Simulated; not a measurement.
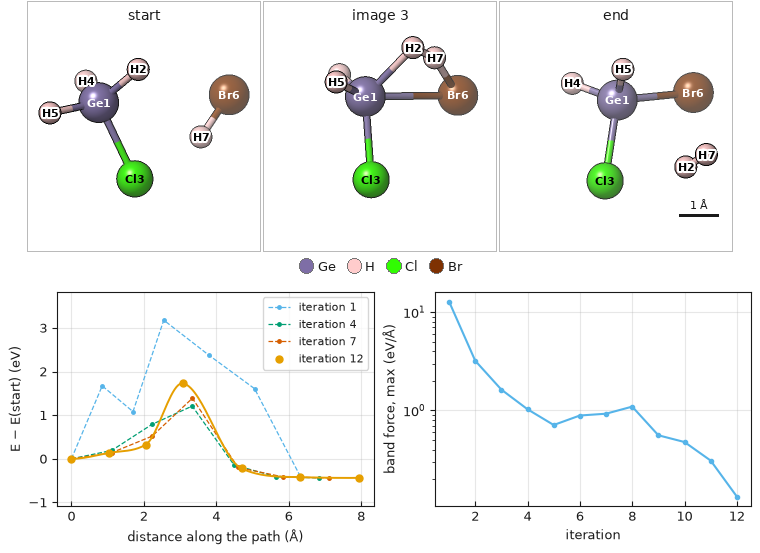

A nudged-elastic-band calculation for GeH₄BrCl, made up at the start of GeH$_{3}$Cl and HBr. Images are numbered from 0 (start) to 6 (end). The plot follows the band through its iterations. The picture is a ball-and-stick view, seen at a tilt.

Theory: RKS BLYP-D4/def2-SVP.

The input:
```yaml
crystal:
  periodic: [false, false, false]
  atoms:
    - { symbol: Ge, position_ang: [-0.300077, -0.29013, -0.05305] }
    - { symbol: H, position_ang: [-0.687171, -0.429041, 1.436995] }
    - { symbol: Cl, position_ang: [1.920928, -0.266168, -0.131313] }
    - { symbol: H, position_ang: [-0.784765, 1.03767, -0.678728] }
    - { symbol: H, position_ang: [-0.730757, -1.522602, -0.886819] }
    - { symbol: Br, position_ang: [1.295975, 2.74273, 2.03785] }
    - { symbol: H, position_ang: [1.866267, 1.663542, 1.246964] }
basis:
  gaussian: { orbitals: def2-SVP }
hamiltonian:
  xc: blyp
  dispersion: d4
neb:
  order_check: false
  images: 5
  f_tol: 0.2
  max_iterations: 60
  final_atoms:
    - { symbol: Ge, position_ang: [-0.20325133, 0.78704731, -0.50992723] }
    - { symbol: H, position_ang: [1.56101316, -0.71377607, 2.23195608] }
    - { symbol: Cl, position_ang: [1.81031161, -0.06955745, -0.65111836] }
    - { symbol: H, position_ang: [-0.71155436, 1.01915931, -1.95370158] }
    - { symbol: H, position_ang: [-1.068782, -0.16695975, 0.34723515] }
    - { symbol: Br, position_ang: [-0.08042415, 2.86045609, 0.56677518] }
    - { symbol: H, position_ang: [1.27308708, -0.78036844, 2.94067975] }
  initial_path:
    images:
      - { positions_ang: [[-0.300077, -0.29013, -0.05305], [-0.687171, -0.429041, 1.436995], [1.920928, -0.266168, -0.131313], [-0.784765, 1.03767, -0.678728], [-0.730757, -1.522602, -0.886819], [1.295975, 2.74273, 2.03785], [1.866267, 1.663542, 1.246964]] }
      - { positions_ang: [[-0.18396927, -0.19317328, -0.04808816], [-0.51542204, -0.28262782, 1.57433405], [2.01836574, -0.1837939, -0.26414415], [-0.72537666, 1.11462445, -0.66602692], [-0.69630095, -1.43538814, -0.80133683], [1.3218329, 2.53828513, 1.67955685], [1.36127027, 1.37807455, 1.49760415]] }
      - { positions_ang: [[-0.06786153, -0.09621655, -0.04312631], [-0.34367307, -0.13621463, 1.7116731], [2.11580348, -0.1014198, -0.3969753], [-0.66598832, 1.19157891, -0.65332584], [-0.6618449, -1.34817429, -0.71585466], [1.34769079, 2.33384027, 1.32126371], [0.85627354, 1.09260709, 1.74824431]] }
      - { positions_ang: [[0.0482462, 0.00074017, -0.03816447], [-0.17192411, 0.01019855, 1.84901214], [2.21324122, -0.0190457, -0.52980645], [-0.60659998, 1.26853336, -0.64062475], [-0.62738885, -1.26096043, -0.63037249], [1.37354869, 2.1293954, 0.96297056], [0.35127682, 0.80713964, 1.99888446]] }
      - { positions_ang: [[-0.03558631, 0.26284255, -0.19541873], [0.40572165, -0.23112632, 1.97666012], [2.07893135, -0.03588295, -0.57024375], [-0.64158477, 1.18540868, -1.07831703], [-0.7745199, -0.89629354, -0.30450328], [0.88889108, 2.3730823, 0.83090544], [0.6585469, 0.27797028, 2.31281622]] }
      - { positions_ang: [[-0.11941882, 0.52494493, -0.35267298], [0.9833674, -0.4724512, 2.1043081], [1.94462148, -0.0527202, -0.61068105], [-0.67656957, 1.10228399, -1.5160093], [-0.92165095, -0.53162664, 0.02136594], [0.40423346, 2.61676919, 0.69884031], [0.96581699, -0.25119908, 2.62674798]] }
      - { positions_ang: [[-0.20325133, 0.78704731, -0.50992723], [1.56101316, -0.71377607, 2.23195608], [1.81031161, -0.06955745, -0.65111836], [-0.71155436, 1.01915931, -1.95370158], [-1.068782, -0.16695975, 0.34723515], [-0.08042415, 2.86045609, 0.56677518], [1.27308708, -0.78036844, 2.94067975]] }
```

Launched with:
```bash
dft run input.yaml --threads 2 --pin off --max-ram 3072MiB --backend cpu --events-out ev --progress --plain --runs-dir out
```

Q: Did the band converge, and can the barrier be trusted?

A: The run met only a loose threshold, so the barrier can't be trusted yet. The band converged in 12 iterations. The largest component of the band force went from 13 to 0.13 eV/Å. The climbing image converged on the top of the path. Its curvatures weren't checked. The force threshold is so loose that the height of the top is at best an upper bound. The first iteration put the highest image at 3.18 eV. The highest point, image 3, lies 1.73 eV above the start and 2.16 eV above the end; the end is at −0.44 eV relative to the start.

Limits of the set-up: the start holds two separate molecules, 2.4 Å apart at their closest, whose relative position is a soft coordinate.

Timing: the BLYP-D4/def2-SVP path search behind this (7 atoms in its input) took 1.7 min of wall time on 2 threads of Arm Neoverse V1, with a peak memory of 0.14 GiB. The host was shared, so the time is rough. The program was a development build.
